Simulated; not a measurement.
# Run report: HfTi₃O₈, band-structure calculation (part 1 of 2)

HfTi₃O₈ (Cmmm, 12 atoms in the cell), computed with DFT, PBE with spin-orbit coupling, plane waves, PAW.

The structure was built on a prototype by a generator; it need not be a known phase. The geometry comes from this level: r2SCAN.

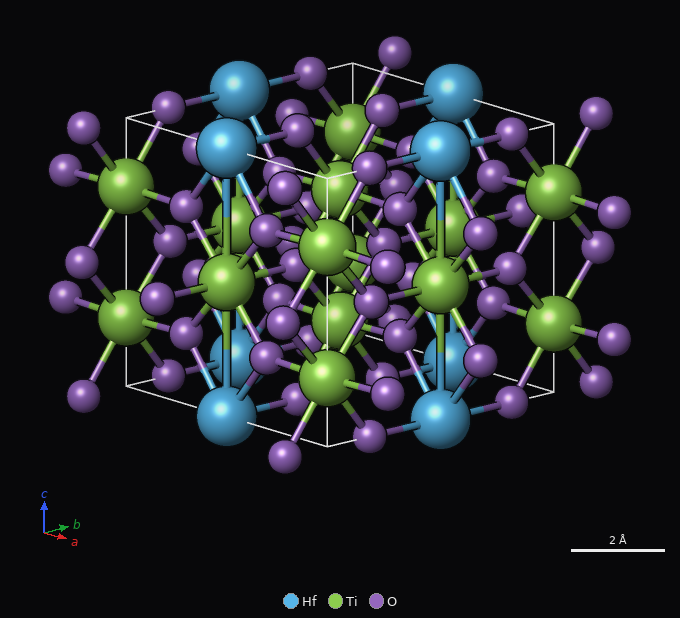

Figure 1. The structure as given in the input (ball-and-stick view of the cell 2 times as large as that of the calculation, set on its symmetry axes, seen at an oblique angle; bonded neighbours outside the cell are drawn too). An atom can appear more than once, as a periodic image. Near neighbours in the periodic cell (some may lie outside the picture): Hf has 6 O at 2.06 to 2.07 Å and 2 Ti at 3.03 Å; Ti has 6 O at 1.96 to 1.98 Å; O has 1 Hf at 2.06 to 2.07 Å and 2 Ti at 1.94 to 1.98 Å; Ti has 2 Hf at 3.03 Å and 6 O at 1.94 to 2.02 Å; O has 3 Ti at 1.96 to 2.02 Å.

## The input
```yaml
crystal:
  lattice:
    - [3.3033062092, -3.2798872582, 0.0]
    - [3.3033062092, 3.2798872582, 0.0]
    - [0.0, 0.0, 6.0534611132]
  atoms:
    - { symbol: Hf, position: [0.5, 0.5, 0.0] }
    - { symbol: Ti, position: [0.0, 0.0, 0.7446299736] }
    - { symbol: O, position: [0.1867176083, 0.1867176083, 0.0] }
    - { symbol: O, position: [0.8132823917, 0.8132823917, 0.0] }
    - { symbol: O, position: [0.6998449043, 0.3001550957, 0.7365565274] }
    - { symbol: O, position: [0.3001550957, 0.6998449043, 0.7365565274] }
    - { symbol: Ti, position: [0.5, 0.5, 0.5] }
    - { symbol: Ti, position: [0.0, 0.0, 0.2553700264] }
    - { symbol: O, position: [0.1946327034, 0.1946327034, 0.5] }
    - { symbol: O, position: [0.8053672966, 0.8053672966, 0.5] }
    - { symbol: O, position: [0.6998449043, 0.3001550957, 0.2634434726] }
    - { symbol: O, position: [0.3001550957, 0.6998449043, 0.2634434726] }
kpoints:
  mp_grid: { grid: [6, 6, 4] }
  band_path:
    path:
      - [0.0, 0.0, 0.0]
      - [0.5, 0.5, 0.0]
      - [0.503532209, 0.496467791, 0.0]
      - [0.496467791, -0.496467791, 0.0]
      - [0.0, 0.0, 0.5]
      - [0.496467791, -0.496467791, 0.5]
      - [0.503532209, 0.496467791, 0.5]
      - [0.5, 0.5, 0.5]
      - [0.5, 0.0, 0.0]
      - [0.0, 0.5, 0.0]
    npoints: 1
hamiltonian:
  xc: pbe
scf:
  occupations: { method: fixed }
  n_extra_bands: 14
magnetization:
  noncollinear: true
  spin_orbit: true
output:
  forces: true
  stress: true
  eigenvalues: true
  write_density: true
  write_potential: true
  elf: true
  volumetric_format: npy
```

## Output
```
scf.n_extra_bands = 14 over 110 filled bands (N_el = 110.0): the run solves 124 bands
Engine: dft, x86_64-unknown-linux-gnu
Pseudopotentials: kind: paw_fr
Pseudopotential: Hf, paw_fr, valence charge 26, recommended cutoff 420 eV (normal), Hf.paw#standard-fr
Pseudopotential: Ti, paw_fr, valence charge 12, recommended cutoff 420 eV (normal), Ti.paw#standard-fr
Pseudopotential: O, paw_fr, valence charge 6, recommended cutoff 420 eV (normal), O.paw#standard-fr
Functional definition: PBE
  parameter kappa = 0.804
  parameter beta = 0.06672455060314922
  exchange = pbe_x(kappa = kappa, mu = beta*pi^2/3)
  correlation = pbe_c(beta = beta)
non-collinear run that drives no moment, with spin-orbit: no starting moment large enough to seed its density (crystal.atoms[].spin), no starting occupations that ask for one, no magnetisation constraint and no magnetic field, so the semilocal B_xc is pinned to zero
Crystal: 12 atoms, lattice volume = 131.172 Å³
Basis set: ecut = 420 eV, 2541 PW (Γ), exchange–correlation on 64×64×90 points (8 copies of the dense FFT grid, shifted against one another)
Bands: 124, of which v1, the nominal top of the filled ones, is band 110 counted from 1 (109 counted from 0)
Symmetry: 8 space group operations + 8 with time reversal
Magnetic group: BNS 65.482 (UNI 580), of the structure as read, at distance tolerance 5.1e-5 Å
k-points: 39 of 144
Projection manifold: j_resolved (fully-relativistic pseudo-atomic orbitals)
Non-local potential: Hf, projectors of the file, l = 0: 3, l = 1: 4, l = 2: 4, l = 3: 6
Non-local potential: Ti, projectors of the file, l = 0: 3, l = 1: 4, l = 2: 6, l = 3: 2
Non-local potential: O, projectors of the file, l = 0: 2, l = 1: 4, l = 2: 2
PAW form: soft (Blöchl's): semilocal exchange-correlation on the pseudo side does not see the compensation charge
PAW one-centre angular grid: Hf, 590 points (default); XC on 64 Gauss nodes
PAW one-centre angular grid: Ti, 590 points (default); XC on 96 Gauss nodes
PAW one-centre angular grid: O, 110 points (default); XC on 64 Gauss nodes
Initial density: superposition of atomic densities (chi_scale 0.1, normalization cell, long waves kept (reshape's long-wave potential 0.19 eV rms))
Initial wavefunctions: pseudopotential atomic-orbital guess
Functional: x = pbe(κ = 0.804, μ = 0.2195149727645171), c = pbe(β = 0.06672455060314922)
SCF iter   1: F=—  HF=-27801.251528 eV  |F-HF|=—  |Δ(HF+E_count)|=         —  Δρ=9.25e-2  dr2=2.15e1  dr2_m=0.00e0 (ungated)  ethr=3.10e-3  |M|=0.00e0 ∫|m|=0.00e0 μB  |m|>n=0.0e0 m-floor=0.0e0 τ_xc=0.0e0  β_m=0.30  ⟨swp⟩=3.6  Hψ=9462  notcnv=0  defer=360
preconditioner: auto → Resta (q_TF=auto, 2.649 Å⁻¹)  ε∞=7.0  [insulator: Δε(μ)=1.553 eV  Ē_g=11.654 eV  n_scr=36 (ndim 8)  ℏωp=28.6 eV  f_vac=0.000  ε∞_Penn≈7.0]
spin=Noncollinear: Resta preconditioning applied to the charge; magnetization (m_x, m_y, m_z) channels mix plain (no charge-response kernel on spin).
SCF iter   2: F=—  HF=-27797.959525 eV  |F-HF|=—  |Δ(HF+E_count)|=    3.29e0  Δρ=5.73e-2  dr2=7.34e0  dr2_m=0.00e0 (ungated)  ethr=3.10e-3  |M|=0.00e0 ∫|m|=0.00e0 μB  |m|>n=0.0e0 m-floor=0.0e0 τ_xc=0.0e0  β_m=0.48  ⟨swp⟩=2.7  Hψ=5208  notcnv=0  defer=346
SCF iter   3: F=—  HF=-27796.244206 eV  |F-HF|=—  |Δ(HF+E_count)|=    1.72e0  Δρ=2.35e-2  dr2=8.96e-1  dr2_m=0.00e0 (ungated)  ethr=3.10e-3  |M|=0.00e0 ∫|m|=0.00e0 μB  |m|>n=0.0e0 m-floor=0.0e0 τ_xc=0.0e0  β_m=0.51  ⟨swp⟩=3.1  Hψ=5521  notcnv=0  defer=340
SCF iter   4: F=—  HF=-27796.101160 eV  |F-HF|=—  |Δ(HF+E_count)|=   1.43e-1  Δρ=9.34e-3  dr2=1.36e-1  dr2_m=0.00e0 (ungated)  ethr=8.15e-4  |M|=0.00e0 ∫|m|=0.00e0 μB  |m|>n=0.0e0 m-floor=0.0e0 τ_xc=0.0e0  β_m=0.62  ⟨swp⟩=2.1  Hψ=4956  notcnv=0  defer=354
SCF iter   5: F=—  HF=-27796.135594 eV  |F-HF|=—  |Δ(HF+E_count)|=   3.44e-2  Δρ=5.85e-3  dr2=4.53e-2  dr2_m=0.00e0 (ungated)  ethr=1.23e-4  |M|=0.00e0 ∫|m|=0.00e0 μB  |m|>n=0.0e0 m-floor=0.0e0 τ_xc=0.0e0  β_m=0.71  ⟨swp⟩=3.1  Hψ=4555  notcnv=0  defer=390
SCF iter   6: F=—  HF=-27796.140886 eV  |F-HF|=—  |Δ(HF+E_count)|=   5.29e-3  Δρ=1.86e-3  dr2=5.83e-3  dr2_m=0.00e0 (ungated)  ethr=4.12e-5  |M|=0.00e0 ∫|m|=0.00e0 μB  |m|>n=0.0e0 m-floor=0.0e0 τ_xc=0.0e0  β_m=0.71  ⟨swp⟩=3.3  Hψ=3385  notcnv=0  defer=388
SCF iter   7: F=—  HF=-27796.140583 eV  |F-HF|=—  |Δ(HF+E_count)|=   3.03e-4  Δρ=8.70e-4  dr2=1.08e-3  dr2_m=0.00e0 (ungated)  ethr=5.30e-6  |M|=0.00e0 ∫|m|=0.00e0 μB  |m|>n=0.0e0 m-floor=0.0e0 τ_xc=0.0e0  β_m=0.80  ⟨swp⟩=3.2  Hψ=4676  notcnv=0  defer=390
SCF iter   8: F=—  HF=-27796.140946 eV  |F-HF|=—  |Δ(HF+E_count)|=   3.63e-4  Δρ=6.60e-4  dr2=5.04e-4  dr2_m=0.00e0 (ungated)  ethr=9.84e-7  |M|=0.00e0 ∫|m|=0.00e0 μB  |m|>n=0.0e0 m-floor=0.0e0 τ_xc=0.0e0  β_m=0.73  ⟨swp⟩=2.4  Hψ=4528  notcnv=0  defer=388
SCF iter   9: F=—  HF=-27796.141359 eV  |F-HF|=—  |Δ(HF+E_count)|=   4.13e-4  Δρ=1.60e-4  dr2=3.92e-5  dr2_m=0.00e0 (ungated)  ethr=4.58e-7  |M|=0.00e0 ∫|m|=0.00e0 μB  |m|>n=0.0e0 m-floor=0.0e0 τ_xc=0.0e0  β_m=0.80  ⟨swp⟩=2.0  Hψ=4428  notcnv=0  defer=352
SCF iter  10: F=—  HF=-27796.141330 eV  |F-HF|=—  |Δ(HF+E_count)|=   2.89e-5  Δρ=1.23e-4  dr2=1.68e-5  dr2_m=0.00e0 (ungated)  ethr=3.56e-8  |M|=0.00e0 ∫|m|=0.00e0 μB  |m|>n=0.0e0 m-floor=0.0e0 τ_xc=0.0e0  β_m=0.70  ⟨swp⟩=2.0  Hψ=4550  notcnv=0  defer=320
SCF iter  11: F=—  HF=-27796.141329 eV  |F-HF|=—  |Δ(HF+E_count)|=   5.37e-7  Δρ=5.34e-5  dr2=4.30e-6  dr2_m=0.00e0 (ungated)  ethr=1.52e-8  |M|=0.00e0 ∫|m|=0.00e0 μB  |m|>n=0.0e0 m-floor=0.0e0 τ_xc=0.0e0  β_m=0.71  ⟨swp⟩=2.0  Hψ=3767  notcnv=0  defer=318
SCF iter  12: F=—  HF=-27796.141330 eV  |F-HF|=—  |Δ(HF+E_count)|=   1.21e-6  Δρ=2.47e-5  dr2=8.23e-7  dr2_m=0.00e0 (ungated)  ethr=3.91e-9  |M|=0.00e0 ∫|m|=0.00e0 μB  |m|>n=0.0e0 m-floor=0.0e0 τ_xc=0.0e0  β_m=0.66  ⟨swp⟩=2.0  Hψ=4407  notcnv=0  defer=318
SCF iter  13: F=-27796.141330 eV  HF=-27796.141330 eV  |F-HF|=4.75e-8  |Δ(HF+E_count)|=   1.43e-7  Δρ=7.25e-6  dr2=6.70e-8  dr2_m=0.00e0 (ungated)  ethr=9.09e-11  |M|=0.00e0 ∫|m|=0.00e0 μB  |m|>n=0.0e0 m-floor=0.0e0 τ_xc=0.0e0  ⟨swp⟩=13.0  Hψ=19475  notcnv=0
SCF 1 converged in 13 iterations: F = -27796.141330 eV  dr2 = 6.70e-8
  greatest PAW one-centre occupation: 0.999 electrons in one spin orbital (limit 2), on the Ti atom at site 6 (counted from 0), in its partial waves of l = 0
```

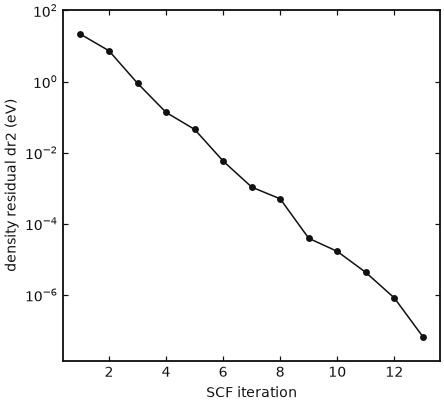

Figure 2. Convergence of the self-consistent field: density residual dr2 against the SCF iteration. The residual falls at every step.

```
NSCF: frozen V_eff on 10 k-points
SCF converged after 13 iterations
Magnetization: |M| = 0.0000 μB,  M = (+0.0000, +0.0000, +0.0000) μB
Absolute magnetization: 0.0000 μB (∫|m|)
  site 0: m = (+0.0000, +0.0000, +0.0000) μB, |m| = 0.0000 μB  (R = 0.85 Å)
  site 1: m = (+0.0000, +0.0000, +0.0000) μB, |m| = 0.0000 μB  (R = 0.81 Å)
  site 2: m = (+0.0000, +0.0000, +0.0000) μB, |m| = 0.0000 μB  (R = 0.82 Å)
  site 3: m = (+0.0000, +0.0000, +0.0000) μB, |m| = 0.0000 μB  (R = 0.82 Å)
  site 4: m = (+0.0000, +0.0000, +0.0000) μB, |m| = 0.0000 μB  (R = 0.80 Å)
  site 5: m = (+0.0000, +0.0000, +0.0000) μB, |m| = 0.0000 μB  (R = 0.80 Å)
  site 6: m = (+0.0000, +0.0000, +0.0000) μB, |m| = 0.0000 μB  (R = 0.80 Å)
  site 7: m = (+0.0000, +0.0000, +0.0000) μB, |m| = 0.0000 μB  (R = 0.81 Å)
  site 8: m = (+0.0000, +0.0000, +0.0000) μB, |m| = 0.0000 μB  (R = 0.81 Å)
  site 9: m = (+0.0000, +0.0000, +0.0000) μB, |m| = 0.0000 μB  (R = 0.81 Å)
  site 10: m = (+0.0000, +0.0000, +0.0000) μB, |m| = 0.0000 μB  (R = 0.80 Å)
  site 11: m = (+0.0000, +0.0000, +0.0000) μB, |m| = 0.0000 μB  (R = 0.80 Å)
Free energy (F): -27796.141330 eV
Harris-Foulkes:  -27796.141330 eV  (|F-HF|=4.75e-8)
Internal energy: -27796.141330 eV  (E = F + TS)
E sigma→0 (E₀):  -27796.141330 eV
Fermi energy:    10.136481 eV
--- Per-component energies (eV) ---
  E_band       = -668.027620
  E_kinetic    = 2643.212038
  E_local      = -11575.495826  (includes V_loc(G=0)·N_el)
  E_nonlocal   = -853.258682
  E_hartree    = 4934.876523
  E_xc         = -1186.712461
  E_vxc        = -1390.864716  (∫ρ·V_xc dr)
  E_paw        = -11345.810810  (= ΣΔE_a)
  E_vpaw       = 638.598152  (= ΣTr[D̂ρ^β])
  E_aug_tail   = 0.020352  (compensation charges beyond the density's cutoff)
  E_ewald      = -10412.972466
  E_smearing   = -0.000000  (= −TS)
  E_closure    = -0.000000  (closes the sum)
  Σ components = -27796.141330   (vs F -27796.141330, Δ=0.00e0)
--- Forces (eV/Å), atoms counted from 1 ---
  atom   1  Hf    -0.00000000     0.00000000     0.00000000
  atom   2  Ti     0.00000000     0.00000000     0.00265423
  atom   3  O      0.03121628     0.00000000     0.00000000
  atom   4  O     -0.03121628     0.00000000     0.00000000
  atom   5  O      0.00000000    -0.05577796    -0.02558558
  atom   6  O      0.00000000     0.05577796    -0.02558558
  atom   7  Ti    -0.00000000     0.00000000     0.00000000
  atom   8  Ti     0.00000000     0.00000000    -0.00265423
  atom   9  O      0.04045805     0.00000000     0.00000000
  atom  10  O     -0.04045805     0.00000000     0.00000000
  atom  11  O      0.00000000    -0.05577796     0.02558558
  atom  12  O      0.00000000     0.05577796     0.02558558
  max |Σ_I F_I| component: 1.39e-17 eV/Å
--- Stress (GPa, compression-positive) ---
        4.963971       0.000000       0.000000
        0.000000       5.237308       0.000000
        0.000000       0.000000       5.032325
  P = ⅓ Tr σ = 5.0779 GPa (50.779 kbar)
--- Band table (eV; the first three rows and the last of 39) ---
  k-point 0: bands = ["-50.2491", "-50.2491", "-46.7411", "-46.7411", "-46.7089", "-46.7089", "-46.6519", "-46.6519", "-24.7007", "-24.7007", "-23.4939", "-23.4939", "-23.4156", "-23.4156", "-23.3409", "-23.3409", "-22.8787", "-22.8787", "-22.7911", "-22.7911", "-22.7540", "-22.7540", "-22.7101", "-22.7101", "-22.6601", "-22.6601", "-22.6307", "-22.6307", "-17.2013", "-17.2013", "-17.1085", "-17.1085", "-7.9577", "-7.9577", "-6.9372", "-6.9372", "-6.7537", "-6.7537", "-6.5211", "-6.5211", "-6.5023", "-6.5023", "-6.3863", "-6.3863", "-6.0915", "-6.0915", "-5.9506", "-5.9506", "-1.0319", "-1.0319", "-1.0123", "-1.0123", "-1.0002", "-1.0002", "0.7000", "0.7000", "0.7086", "0.7086", "0.7206", "0.7206", "0.7272", "0.7272", "4.4061", "4.4061", "4.8539", "4.8539", "5.3566", "5.3566", "5.6665", "5.6665", "5.8629", "5.8629", "6.3464", "6.3464", "6.3803", "6.3803", "6.5088", "6.5088", "6.5380", "6.5380", "6.6109", "6.6109", "6.6286", "6.6286", "7.3756", "7.3756", "7.4971", "7.4971", "7.6312", "7.6312", "7.7490", "7.7490", "7.8880", "7.8880", "8.0993", "8.0993", "8.2839", "8.2839", "8.6299", "8.6299", "8.9594", "8.9594", "9.4179", "9.4179", "9.6868", "9.6868", "9.7247", "9.7247", "10.1365", "10.1365", "12.2671", "12.2671", "12.5206", "12.5206", "12.6430", "12.6430", "12.6929", "12.6929", "13.0914", "13.0914", "13.1265", "13.1265", "13.1320", "13.1320"]
  k-point 1: bands = ["-50.2491", "-50.2491", "-46.7367", "-46.7367", "-46.7134", "-46.7134", "-46.6520", "-46.6520", "-24.6961", "-24.6961", "-23.4712", "-23.4712", "-23.4171", "-23.4171", "-23.3469", "-23.3469", "-22.8585", "-22.8585", "-22.7827", "-22.7827", "-22.7594", "-22.7594", "-22.7208", "-22.7208", "-22.6945", "-22.6945", "-22.6294", "-22.6294", "-17.2144", "-17.2144", "-17.1095", "-17.1095", "-7.7883", "-7.7883", "-6.9135", "-6.9135", "-6.7680", "-6.7680", "-6.6659", "-6.6659", "-6.4389", "-6.4389", "-6.3390", "-6.3390", "-6.1728", "-6.1728", "-6.0230", "-6.0230", "-1.0326", "-1.0326", "-1.0132", "-1.0132", "-1.0005", "-1.0005", "0.6982", "0.6982", "0.7077", "0.7077", "0.7204", "0.7204", "0.7270", "0.7270", "4.6438", "4.6438", "5.0197", "5.0197", "5.5305", "5.5305", "5.7356", "5.7356", "5.8654", "5.8654", "6.1739", "6.1739", "6.2317", "6.2317", "6.2736", "6.2736", "6.3066", "6.3066", "6.4981", "6.4981", "6.8321", "6.8321", "6.8983", "6.8983", "7.7689", "7.7689", "7.7816", "7.7816", "7.8775", "7.8775", "8.0318", "8.0318", "8.2801", "8.2801", "8.6305", "8.6305", "8.8194", "8.8194", "8.8241", "8.8241", "8.8741", "8.8741", "9.4128", "9.4128", "9.4862", "9.4862", "10.0545", "10.0545", "12.4602", "12.4602", "12.4881", "12.4881", "12.6793", "12.6793", "12.8938", "12.8938", "13.0308", "13.0308", "13.1500", "13.1500", "13.1705", "13.1705"]
```

The run behind this (12 atoms in its input) took 7.5 s (wall time) on one NVIDIA H100 GPU, with 2 threads of AMD EPYC 7R13 (Zen 3). The host was shared with other jobs. The program was a development build.
